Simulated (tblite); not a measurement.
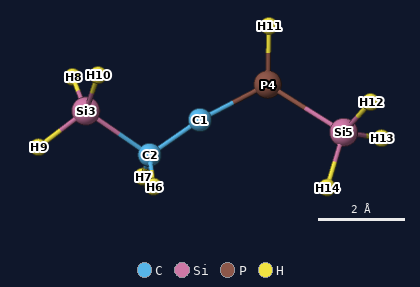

Figure 1. The starting structure (ball-and-stick view, seen on its broad side; atoms are numbered from 1 in the order of the input). Bond lengths as drawn: C–C 1.43 Å, C–H 1.04 to 1.06 Å, C–P 1.80 Å, C–Si 1.84 Å, H–P 1.39 Å, H–Si 1.42 to 1.43 Å and P–Si 2.20 Å.

## Run report: C2H9PSi2, geometry relaxation

System: C2H9PSi2.
Method: GFN2-xTB geometry optimisation, gas phase (tblite 0.8.0).

Input file
```
{"job": {"kind": "relax", "xc": "GFN2-xTB", "basis": "xTB"}, "charge": 0, "multiplicity": 1}
C      0.305775     0.233560    -0.511159
C      0.024179    -0.927077    -1.296483
Si    -1.728297    -1.447038    -1.090564
P      0.858192     1.760961     0.271632
Si     2.952915     1.777888     0.928369
H      0.650373    -1.721871    -1.042762
H      0.189122    -0.731545    -2.329239
H     -2.578530    -0.491618    -1.729143
H     -1.924448    -2.737461    -1.667151
H     -2.016842    -1.514034     0.310359
H     -0.040322     2.376455     1.127707
H      2.996420     1.878966     2.339606
H      3.604127     2.888581     0.326047
H      3.591620     0.575012     0.521640
```

The first line tells a small driver script what to run in tblite; the rest is the geometry in Å.

Launched with:
```bash
OMP_NUM_THREADS=1 python <driver script> task.json out
```

The program's output
```
step      E/eV     max force
  0    -398.98350    6.442
  1    -399.88519    2.000
  2    -399.99888    2.455
  3    -400.05783    0.774
  4    -400.08976    0.689
  5    -400.15685    0.886
  6    -400.20207    1.133
  7    -400.29270    1.272
  8    -400.36748    1.156
  9    -400.57655    0.742
 10    -400.61337    0.729
 11    -400.64247    0.396
 12    -400.66851    0.410
 13    -400.68312    0.391
 14    -400.71060    0.646
 15    -400.74184    0.644
 16    -400.76714    0.345
 17    -400.78103    0.255
 18    -400.79157    0.243
 19    -400.80142    0.222
 20    -400.81055    0.261
 21    -400.81793    0.211
 22    -400.82494    0.230
 23    -400.83388    0.253
 24    -400.84451    0.258
 25    -400.85508    0.284
 26    -400.86357    0.202
 27    -400.87185    0.224
 28    -400.87822    0.251
 29    -400.88362    0.189
 30    -400.88705    0.161
 31    -400.89138    0.202
 32    -400.89677    0.218
 33    -400.90280    0.264
 34    -400.90703    0.180
 35    -400.90896    0.089
 36    -400.90986    0.082
 37    -400.91076    0.092
 38    -400.91204    0.186
 39    -400.91371    0.218
 40    -400.91523    0.156
 41    -400.91612    0.066
 42    -400.91660    0.077
 43    -400.91732    0.134
 44    -400.91855    0.184
 45    -400.92017    0.179
 46    -400.92160    0.107
 47    -400.92253    0.072
 48    -400.92327    0.096
 49    -400.92430    0.130
 50    -400.92555    0.127
 51    -400.92665    0.094
 52    -400.92748    0.089
 53    -400.92842    0.118
 54    -400.92998    0.147
 55    -400.93263    0.212
 56    -400.93614    0.233
 57    -400.93959    0.166
 58    -400.94204    0.125
 59    -400.94404    0.141
 60    -400.94659    0.179
 61    -400.95051    0.202
 62    -400.95528    0.236
 63    -400.96049    0.254
 64    -400.96532    0.225
 65    -400.96855    0.223
 66    -400.97146    0.204
 67    -400.97444    0.157
 68    -400.97898    0.136
 69    -400.98112    0.107
 70    -400.98480    0.153
 71    -400.98900    0.135
 72    -400.99346    0.158
 73    -400.99538    0.348
 74    -401.00084    0.194
 75    -401.00491    0.127
 76    -401.00893    0.161
 77    -401.01127    0.161
 78    -401.01459    0.151
 79    -401.02175    0.211
 80    -401.03183    0.169
 81    -401.04091    0.192
 82    -401.04608    0.225
 83    -401.04992    0.295
 84    -401.05402    0.126
 85    -401.05770    0.116
 86    -401.06025    0.134
 87    -401.06206    0.109
 88    -401.06386    0.109
 89    -401.06547    0.109
 90    -401.06749    0.087
 91    -401.06948    0.101
 92    -401.07121    0.102
 93    -401.07249    0.077
 94    -401.07342    0.073
 95    -401.07410    0.075
 96    -401.07464    0.064
 97    -401.07504    0.051
 98    -401.07536    0.056
 99    -401.07560    0.047
100    -401.07580    0.032
101    -401.07601    0.038
102    -401.07624    0.042
103    -401.07649    0.053
104    -401.07668    0.043
105    -401.07679    0.028
106    -401.07686    0.024
107    -401.07694    0.030
108    -401.07706    0.039
109    -401.07719    0.038
110    -401.07728    0.029
111    -401.07733    0.021
112    -401.07738    0.019
113    -401.07746    0.026
114    -401.07754    0.032
115    -401.07760    0.028
116    -401.07764    0.019
117    -401.07770    0.028
118    -401.07779    0.033
119    -401.07792    0.035
120    -401.07807    0.034
121    -401.07820    0.031
122    -401.07833    0.038
123    -401.07850    0.039
124    -401.07876    0.056
125    -401.07910    0.065
126    -401.07940    0.047
127    -401.07960    0.026
128    -401.07972    0.018
129    -401.07978    0.018
130    -401.07985    0.019
131    -401.07994    0.025
132    -401.08004    0.030
133    -401.08012    0.021
134    -401.08016    0.010
135    -401.08017    0.009
136    -401.08018    0.010
137    -401.08019    0.010
138    -401.08019    0.006
```

Trajectory as extended XYZ (Å, eV, eV/Å), 16 of the 29 frames kept, from step=0 to step=138
```
14
Properties=species:S:1:pos:R:3:forces:R:3 step=0 energy=-398.98350
C     0.3058    0.2336   -0.5112    1.1560   5.4200   3.0920
C     0.0242   -0.9271   -1.2965    0.1500   0.9550   0.0140
Si   -1.7283   -1.4470   -1.0906   -1.3980  -0.1750   0.3210
P     0.8582    1.7610    0.2716   -1.4240  -4.9060  -3.9250
Si    2.9529    1.7779    0.9284   -0.2650   0.0640   0.1730
H     0.6504   -1.7219   -1.0428    1.5150  -1.3190   0.3760
H     0.1891   -0.7315   -2.3292    0.4280   0.4200  -0.9020
H    -2.5785   -0.4916   -1.7291   -0.4170   0.4610  -0.3140
H    -1.9244   -2.7375   -1.6672   -0.1220  -0.7840  -0.3780
H    -2.0168   -1.5140    0.3104   -0.1470  -0.0660   0.6640
H    -0.0403    2.3765    1.1277   -0.2400  -0.1660   0.4400
H     2.9964    1.8790    2.3396    0.1180   0.1110   1.1460
H     3.6041    2.8886    0.3260    0.3870   0.7590  -0.3970
H     3.5916    0.5750    0.5216    0.2580  -0.7740  -0.3110
14
Properties=species:S:1:pos:R:3:forces:R:3 step=10 energy=-400.61337
C    -0.0242    0.3444   -0.4421   -0.6640  -0.1520  -0.2600
C     0.0473   -0.8670   -1.2525    0.0630  -0.3240  -0.2550
Si   -1.7814   -1.4672   -1.0752    0.4470   0.0630  -0.0640
P     0.9472    1.5537    0.0800    0.2190  -0.0130   0.2430
Si    3.0092    1.8158    0.9680   -0.2300   0.0380  -0.0900
H     0.7987   -1.6370   -0.9952   -0.1380   0.4010   0.1390
H     0.2634   -0.6069   -2.2995   -0.1710   0.0350   0.2230
H    -2.6393   -0.4964   -1.7239   -0.1200   0.1500  -0.1210
H    -1.9555   -2.7711   -1.6875   -0.0050  -0.2900  -0.1400
H    -2.0833   -1.5429    0.3414   -0.0540  -0.0670   0.2270
H     0.0864    2.1741    0.9764    0.1060   0.2070  -0.0010
H     2.9964    1.9023    2.4159   -0.0130   0.0450   0.2270
H     3.6358    2.9514    0.3288    0.1950   0.2570  -0.0640
H     3.5835    0.5676    0.5243    0.3640  -0.3500  -0.0630
14
Properties=species:S:1:pos:R:3:forces:R:3 step=20 energy=-400.81055
C    -0.2112    0.4390   -0.5168    0.1200   0.1110  -0.0200
C    -0.0119   -0.8192   -1.2617   -0.0600   0.0210   0.0050
Si   -1.7893   -1.5356   -1.0926    0.1760   0.0500  -0.0250
P     0.9276    1.3984    0.2103   -0.0420  -0.0350  -0.0730
Si    3.0442    1.7550    0.9425   -0.1110  -0.0580   0.0200
H     0.8007   -1.4582   -0.9006   -0.1250   0.0400  -0.0410
H     0.1908   -0.6102   -2.3179   -0.0560   0.0220   0.1420
H    -2.6270   -0.5278   -1.7443   -0.0900  -0.1390  -0.0030
H    -1.9292   -2.8544   -1.7289    0.0520   0.0940   0.0470
H    -2.0839   -1.6080    0.3393   -0.0510  -0.1030  -0.0420
H     0.1749    2.3233    0.9210    0.0620   0.0220  -0.0960
H     2.9816    1.9198    2.3843    0.0210  -0.0190   0.2600
H     3.6480    2.9486    0.3638    0.0000   0.0850  -0.1410
H     3.7688    0.5501    0.5606    0.1040  -0.0920  -0.0320
14
Properties=species:S:1:pos:R:3:forces:R:3 step=30 energy=-400.88705
C    -0.2077    0.5760   -0.5881    0.0300   0.0570   0.1100
C    -0.0683   -0.7352   -1.2437   -0.1030  -0.0330   0.0120
Si   -1.7952   -1.5539   -1.0865   -0.0730  -0.0650  -0.0130
P     0.9639    1.3747    0.2701   -0.1510  -0.0160  -0.0530
Si    3.0781    1.6975    1.0148   -0.0500  -0.0490  -0.0370
H     0.7305   -1.3763   -0.8625    0.0110   0.0220  -0.1110
H     0.1103   -0.5574   -2.3076    0.0420  -0.0500   0.0210
H    -2.7517   -0.6803   -1.7696    0.0060  -0.0280   0.0880
H    -1.8106   -2.8667   -1.7443    0.1000   0.0230  -0.0100
H    -2.1359   -1.7561    0.3251    0.0220   0.0630  -0.0580
H     0.2937    2.4796    0.7739    0.0940   0.0260  -0.0660
H     3.0243    1.8777    2.4649    0.0800   0.0050   0.0200
H     3.5567    2.8848    0.3089    0.0390   0.1080   0.0420
H     3.8961    0.5564    0.6034   -0.0490  -0.0630   0.0560
14
Properties=species:S:1:pos:R:3:forces:R:3 step=35 energy=-400.90896
C    -0.2277    0.6131   -0.5951    0.0030  -0.0760  -0.0460
C    -0.1069   -0.7118   -1.2374    0.0120   0.0390   0.0010
Si   -1.8100   -1.5783   -1.0923    0.0560  -0.0010  -0.0010
P     0.9529    1.3711    0.2833    0.0530   0.0180   0.0450
Si    3.0720    1.6777    1.0253    0.0540   0.0300   0.0070
H     0.7053   -1.3522   -0.8796   -0.0450   0.0390   0.0100
H     0.0804   -0.5394   -2.3019   -0.0490   0.0230   0.0080
H    -2.8171   -0.7432   -1.7423   -0.0030  -0.0070  -0.0030
H    -1.7137   -2.8778   -1.7646    0.0100  -0.0040  -0.0110
H    -2.1537   -1.7848    0.3126    0.0130  -0.0030   0.0400
H     0.3826    2.5665    0.6913   -0.0570  -0.0030  -0.0610
H     3.0845    1.8585    2.4788   -0.0170   0.0170  -0.0060
H     3.5298    2.8852    0.3275    0.0200  -0.0100   0.0540
H     3.9059    0.5363    0.6533   -0.0500  -0.0630  -0.0370
14
Properties=species:S:1:pos:R:3:forces:R:3 step=45 energy=-400.92017
C    -0.2142    0.6384   -0.6117   -0.0450  -0.1640  -0.0560
C    -0.1183   -0.6957   -1.2353    0.0420   0.0620  -0.0260
Si   -1.8070   -1.5901   -1.0781    0.1270   0.0410  -0.0130
P     0.9496    1.3837    0.2990    0.0100   0.0730   0.0320
Si    3.0744    1.6714    1.0402    0.0000   0.0010  -0.0150
H     0.7013   -1.3418   -0.8998   -0.0630   0.0940  -0.0120
H     0.0373   -0.5142   -2.3045   -0.0090  -0.0250   0.0130
H    -2.8372   -0.7853   -1.7275   -0.0240   0.0150   0.0030
H    -1.6651   -2.8754   -1.7681   -0.0160  -0.0330   0.0070
H    -2.1297   -1.8053    0.3288   -0.0080  -0.0200   0.0530
H     0.3799    2.6078    0.6094    0.0240   0.0120  -0.0070
H     3.1017    1.8565    2.4917   -0.0170  -0.0300   0.0220
H     3.5727    2.8819    0.3771    0.0090  -0.0380  -0.0030
H     3.8389    0.4890    0.6378   -0.0290   0.0110   0.0020
14
Properties=species:S:1:pos:R:3:forces:R:3 step=55 energy=-400.93263
C    -0.2182    0.6963   -0.6620   -0.0740  -0.0990  -0.1080
C    -0.1163   -0.6497   -1.2587    0.0640   0.0590   0.0050
Si   -1.7689   -1.6084   -1.0430    0.1840   0.1040   0.0030
P     0.9113    1.4396    0.2968    0.0230   0.0000   0.0030
Si    3.0324    1.6492    1.0642    0.0680  -0.1120  -0.0480
H     0.7381   -1.2571   -0.9390   -0.0900   0.0230  -0.0230
H    -0.0032   -0.4846   -2.3385   -0.0270  -0.0200   0.0930
H    -2.8446   -0.8456   -1.6623   -0.0610   0.0580  -0.0190
H    -1.6166   -2.8911   -1.7291    0.0300  -0.0710  -0.0400
H    -2.0603   -1.8515    0.3649    0.0230   0.0140   0.0940
H     0.3928    2.7049    0.5019   -0.0370   0.0310   0.0130
H     3.0770    1.7774    2.5228   -0.0400   0.0010  -0.0220
H     3.6474    2.8132    0.4186   -0.0500   0.0110   0.0160
H     3.7133    0.4282    0.6222   -0.0140   0.0010   0.0350
14
Properties=species:S:1:pos:R:3:forces:R:3 step=65 energy=-400.96855
C    -0.2562    0.8428   -0.8268    0.0320  -0.0420  -0.0450
C    -0.0745   -0.5321   -1.3272   -0.0040  -0.0100  -0.0070
Si   -1.6279   -1.5883   -0.9325    0.0940   0.0570   0.0090
P     0.8072    1.5816    0.2159    0.0390  -0.2190   0.0130
Si    2.9047    1.4882    1.0484   -0.0220  -0.0480   0.0450
H     0.8335   -1.0642   -1.0207   -0.0430   0.0610   0.0140
H    -0.0473   -0.4545   -2.4190   -0.0250   0.0080   0.0010
H    -2.8005   -0.8967   -1.4524   -0.0620   0.0210   0.0050
H    -1.4563   -2.8749   -1.6098    0.0180  -0.0440  -0.0430
H    -1.7584   -1.8410    0.5008    0.0300   0.0560   0.0490
H     0.3563    2.8780    0.3575    0.0240   0.0250   0.0030
H     2.8795    1.5559    2.5110   -0.0260   0.0060  -0.0010
H     3.6396    2.6217    0.4890    0.0440   0.0130  -0.0270
H     3.4846    0.2043    0.6248   -0.0980   0.1170  -0.0150
14
Properties=species:S:1:pos:R:3:forces:R:3 step=75 energy=-401.00491
C    -0.2476    1.0094   -1.0773    0.0350   0.0070  -0.0130
C    -0.0283   -0.3876   -1.4690    0.0280  -0.0420   0.0220
Si   -1.4050   -1.5230   -0.7648    0.0400   0.0470  -0.0240
P     0.6480    1.6850    0.1633   -0.0760  -0.0440   0.0910
Si    2.6723    1.3172    1.0521    0.0030  -0.0620   0.0530
H     0.9371   -0.8252   -1.1915    0.0010   0.0010  -0.0560
H    -0.1352   -0.4633   -2.5535    0.0060   0.0910  -0.0380
H    -2.7189   -0.9761   -1.0867   -0.0070   0.0090   0.0220
H    -1.2031   -2.8081   -1.4390   -0.0370  -0.0580   0.0160
H    -1.2323   -1.6929    0.6768   -0.0020   0.0350   0.0320
H     0.3582    3.0374    0.1712    0.0380  -0.0580  -0.0590
H     2.5620    1.2800    2.5114   -0.0100   0.0330  -0.0190
H     3.6760    2.2886    0.6166   -0.0480   0.0320  -0.0310
H     3.0011   -0.0208    0.5492    0.0290   0.0100   0.0010
14
Properties=species:S:1:pos:R:3:forces:R:3 step=85 energy=-401.05770
C    -0.1833    1.0139   -1.1244    0.0240   0.0660   0.0460
C     0.0098   -0.3607   -1.5530   -0.0520  -0.0690   0.0240
Si   -1.3387   -1.4710   -0.7365   -0.0120   0.0050   0.0630
P     0.4903    1.5956    0.3142    0.0120   0.0510  -0.0020
Si    2.5802    1.2519    1.0547    0.0380  -0.0890   0.0190
H     0.9684   -0.8324   -1.3115    0.0400   0.0230  -0.0240
H    -0.1487   -0.4101   -2.6321   -0.0260  -0.0670  -0.0270
H    -2.6912   -0.9720   -0.9748    0.0560   0.0580  -0.0330
H    -1.1875   -2.7949   -1.3532    0.0150   0.0320   0.0250
H    -1.0767   -1.5408    0.7067    0.0150   0.0080  -0.0900
H     0.4448    2.9699    0.1202   -0.0450  -0.0830  -0.0230
H     2.4828    1.2756    2.5131    0.0560  -0.0480   0.0020
H     3.5299    2.2605    0.5828   -0.0520   0.0430  -0.0420
H     3.0041   -0.0648    0.5527   -0.0690   0.0700   0.0620
14
Properties=species:S:1:pos:R:3:forces:R:3 step=95 energy=-401.07410
C    -0.1678    0.9973   -1.1472    0.0250   0.0120   0.0010
C     0.0451   -0.3700   -1.5839    0.0040  -0.0060   0.0090
Si   -1.2966   -1.4320   -0.7089   -0.0580  -0.0050   0.0050
P     0.4440    1.5582    0.3307   -0.0060   0.0140  -0.0010
Si    2.5385    1.2283    1.0592   -0.0140  -0.0420   0.0210
H     1.0132   -0.8311   -1.3614   -0.0060   0.0220  -0.0250
H    -0.1568   -0.4458   -2.6535    0.0520  -0.0110  -0.0530
H    -2.6187   -0.8677   -0.9643    0.0090   0.0050   0.0260
H    -1.2016   -2.7738   -1.2903    0.0100  -0.0130  -0.0040
H    -0.9799   -1.4675    0.7179   -0.0200  -0.0070   0.0290
H     0.3951    2.9277    0.1287   -0.0220  -0.0060   0.0030
H     2.4848    1.2238    2.5196    0.0340   0.0140   0.0000
H     3.4325    2.2644    0.5426    0.0030   0.0110  -0.0010
H     2.9525   -0.0908    0.5696   -0.0100   0.0130  -0.0110
14
Properties=species:S:1:pos:R:3:forces:R:3 step=105 energy=-401.07679
C    -0.1556    0.9787   -1.1441    0.0240   0.0020   0.0130
C     0.0576   -0.3876   -1.5868    0.0060   0.0010   0.0050
Si   -1.3102   -1.4266   -0.7174   -0.0200   0.0090  -0.0060
P     0.4429    1.5335    0.3423   -0.0140  -0.0050   0.0010
Si    2.5460    1.2372    1.0630   -0.0030   0.0080  -0.0030
H     1.0196   -0.8569   -1.3579    0.0080   0.0140   0.0120
H    -0.1249   -0.4574   -2.6614    0.0010  -0.0110   0.0000
H    -2.6166   -0.8321   -0.9784   -0.0160   0.0010   0.0000
H    -1.2317   -2.7726   -1.2917    0.0050  -0.0040  -0.0080
H    -1.0242   -1.4666    0.7169    0.0090  -0.0030   0.0030
H     0.3669    2.9042    0.1567   -0.0070  -0.0030  -0.0010
H     2.5348    1.2506    2.5243   -0.0030  -0.0090  -0.0050
H     3.4114    2.2902    0.5309    0.0090   0.0050  -0.0120
H     2.9684   -0.0737    0.5624    0.0000  -0.0060   0.0020
14
Properties=species:S:1:pos:R:3:forces:R:3 step=110 energy=-401.07728
C    -0.1467    0.9722   -1.1403   -0.0260  -0.0080  -0.0110
C     0.0639   -0.3947   -1.5815    0.0030  -0.0020   0.0040
Si   -1.3218   -1.4225   -0.7242    0.0080  -0.0070   0.0000
P     0.4421    1.5211    0.3517    0.0080   0.0090   0.0250
Si    2.5528    1.2449    1.0585    0.0030   0.0000  -0.0040
H     1.0229   -0.8652   -1.3433   -0.0050  -0.0110   0.0040
H    -0.1130   -0.4683   -2.6571    0.0160   0.0050   0.0040
H    -2.6236   -0.8200   -0.9915    0.0000   0.0010  -0.0020
H    -1.2464   -2.7695   -1.2991    0.0000   0.0110  -0.0080
H    -1.0423   -1.4701    0.7113    0.0020   0.0020   0.0030
H     0.3536    2.8924    0.1747    0.0030   0.0040  -0.0060
H     2.5467    1.2618    2.5198    0.0000  -0.0070  -0.0040
H     3.4094    2.3025    0.5195   -0.0030   0.0000  -0.0080
H     2.9867   -0.0638    0.5604   -0.0090   0.0030   0.0020
14
Properties=species:S:1:pos:R:3:forces:R:3 step=120 energy=-401.07807
C    -0.1421    0.9627   -1.1279   -0.0120  -0.0170  -0.0270
C     0.0784   -0.4017   -1.5680    0.0010  -0.0100   0.0120
Si   -1.3296   -1.4163   -0.7284    0.0040  -0.0160  -0.0210
P     0.4330    1.5147    0.3704    0.0130   0.0180   0.0250
Si    2.5551    1.2528    1.0489   -0.0060   0.0020  -0.0080
H     1.0276   -0.8830   -1.3101   -0.0020   0.0170   0.0020
H    -0.0781   -0.4762   -2.6468    0.0010   0.0040   0.0200
H    -2.6259   -0.8056   -1.0047    0.0080   0.0110   0.0040
H    -1.2624   -2.7561   -1.3216    0.0020   0.0060   0.0120
H    -1.0600   -1.4739    0.7092   -0.0050  -0.0050  -0.0140
H     0.3352    2.8852    0.1857    0.0120  -0.0050   0.0020
H     2.5642    1.2647    2.5106    0.0060   0.0100  -0.0140
H     3.4020    2.3096    0.4908   -0.0160  -0.0100   0.0120
H     2.9870   -0.0561    0.5507   -0.0060  -0.0060  -0.0060
14
Properties=species:S:1:pos:R:3:forces:R:3 step=130 energy=-401.07985
C    -0.1419    0.9577   -1.1063    0.0030  -0.0080  -0.0180
C     0.1101   -0.4058   -1.5275   -0.0070  -0.0110   0.0000
Si   -1.3338   -1.4137   -0.7408   -0.0090   0.0060  -0.0060
P     0.4010    1.5211    0.4062    0.0090  -0.0050   0.0120
Si    2.5391    1.2497    1.0201    0.0120   0.0130  -0.0010
H     1.0496   -0.8804   -1.2254   -0.0070   0.0060   0.0020
H    -0.0034   -0.4920   -2.6102    0.0010   0.0090   0.0030
H    -2.6122   -0.7670   -1.0203    0.0140  -0.0050  -0.0060
H    -1.2819   -2.7417   -1.3609    0.0050   0.0100   0.0110
H    -1.0901   -1.5030    0.6988   -0.0020  -0.0120   0.0060
H     0.3164    2.8886    0.1948    0.0070   0.0030   0.0060
H     2.5996    1.2667    2.4797   -0.0080   0.0000   0.0010
H     3.3758    2.3006    0.4391   -0.0070   0.0070  -0.0030
H     2.9560   -0.0600    0.5117   -0.0110  -0.0140  -0.0060
14
Properties=species:S:1:pos:R:3:forces:R:3 step=138 energy=-401.08019
C    -0.1364    0.9548   -1.0992   -0.0020   0.0000  -0.0030
C     0.1166   -0.4097   -1.5158   -0.0010   0.0000   0.0000
Si   -1.3397   -1.4123   -0.7452    0.0060  -0.0010   0.0000
P     0.3988    1.5180    0.4179    0.0030   0.0000   0.0040
Si    2.5420    1.2533    1.0123   -0.0030   0.0010   0.0010
H     1.0505   -0.8871   -1.2016   -0.0020   0.0020  -0.0030
H     0.0154   -0.4950   -2.5998    0.0010  -0.0010   0.0050
H    -2.6095   -0.7557   -1.0362    0.0000  -0.0010  -0.0020
H    -1.2879   -2.7378   -1.3695    0.0020   0.0010   0.0010
H    -1.1092   -1.5175    0.6958   -0.0050   0.0030   0.0010
H     0.3159    2.8861    0.2059   -0.0010  -0.0020   0.0010
H     2.6110    1.2734    2.4716    0.0010  -0.0010  -0.0030
H     3.3663    2.3086    0.4215    0.0010  -0.0020  -0.0010
H     2.9505   -0.0584    0.5009    0.0000   0.0000   0.0000
```

Summary

| quantity | value |
| --- | --- |
| outcome | converged |
| total energy | −401.0802 eV |
| hardware | 1 CPU thread, shared host |
| wall time | 3.3 s |
| peak memory | 0.18 GiB |

Hardware used: one thread of Arm Neoverse V2. The machine was shared with other jobs.
